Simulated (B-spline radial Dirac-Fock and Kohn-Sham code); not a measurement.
Roentgenium (Z = 111). The calculation used a Dirac–Hartree–Slater potential of the neutral atom, no hole, surface-current nucleus (a B-spline radial code).

A figure with this caption is to be made: «L3-subshell internal conversion coefficients against transition energy, at the marked points and joined by straight lines (also across edges).» What will it show?

E1 goes from 0.727 at 38.3 keV to 1.37 × 10⁻⁵ at 1770 keV; E2 goes from 1900 at 38.3 keV to 3.80 × 10⁻⁵ at 1770 keV; E3 goes from 72000 at 38.3 keV to 9.05 × 10⁻⁵ at 1770 keV; E4 goes from 926000 at 38.3 keV to 2.10 × 10⁻⁴ at 1770 keV.

The result:

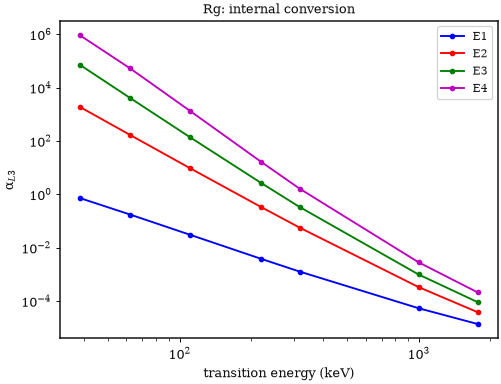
